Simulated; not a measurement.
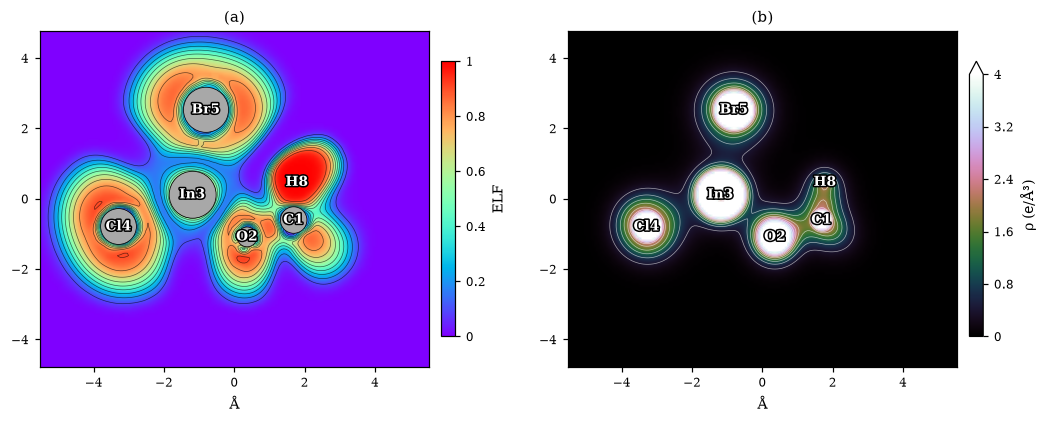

Figure 1: CH3BrClInO (SMILES C[O][In]([Cl])[Br]). (a) ELF; (b) electron density on the plane of atoms O2, In3 and Br5. Grey discs cover the atomic cores in the ELF map.

Geometry: PBE0-D4/def2-TZVP; core potentials replace the inner electrons of In.

Level of theory: RKS PBE0-D4/def2-TZVPP.

```yaml
atoms:
  - { symbol: C, position_ang: [0.8229, -0.1615, 1.1103] }
  - { symbol: O, position_ang: [0.0217, -0.8977, 0.2128] }
  - { symbol: In, position_ang: [-0.9534, -0.0480, -1.2570] }
  - { symbol: Cl, position_ang: [-2.1458, -1.3628, -2.7101] }
  - { symbol: Br, position_ang: [-0.8890, 2.3879, -1.4620] }
  - { symbol: H, position_ang: [0.6142, -0.5033, 2.1292] }
  - { symbol: H, position_ang: [1.8842, -0.3349, 0.9005] }
  - { symbol: H, position_ang: [0.6451, 0.9204, 1.0763] }
```

### Read the bonding off the picture.

- Atoms in the plane: C, O, In, Cl, Br and H.
- C–O (1.41 Å): ρ at the midpoint is about 2 e/Å³, with its minimum of 1.8 e/Å³ about 0.5 Å from C; the ELF peaks at about 0.85 between the atoms (a shared but strongly polarised pair).
- In–O (1.96 Å): ρ at the midpoint is about 0.84 e/Å³; the ELF peaks at about 0.80 in the valence shell of O, 0.6 Å from its nucleus, and drops to about 0.15 between the two atoms.
- In–Cl (2.29 Å): ρ at the midpoint is about 0.63 e/Å³; the ELF peaks at about 0.80 in the valence shell of Cl, 0.8 Å from its nucleus, and drops to about 0.15 between the two atoms.
- In–Br (2.45 Å): the density is about 0.55 e/Å³ at the midpoint; the ELF peaks at about 0.70 in the valence shell of Br, 1.1 Å from its nucleus, and drops to about 0.20 between the two atoms.
- C–H (1.10 Å): ρ is about 2 e/Å³ halfway; the ELF climbs to about 1 towards the hydrogen, as it does in any bond to H; an ordinary covalent bond to hydrogen.
- The ELF also peaks beside O2, Cl4 and Br5, away from the bonds: lone-pair regions.

Time and hardware: the PBE0-D4/def2-TZVPP single point behind this (8 atoms in its input) needed 8 s of wall time on 2 threads of AMD EPYC 7R13. Command: `dft run in.yaml --threads 2 --pin off --events-out ev --progress --plain --max-ram 22528MiB --backend cpu`. The host was shared, so the time is rough. The program was a development build.
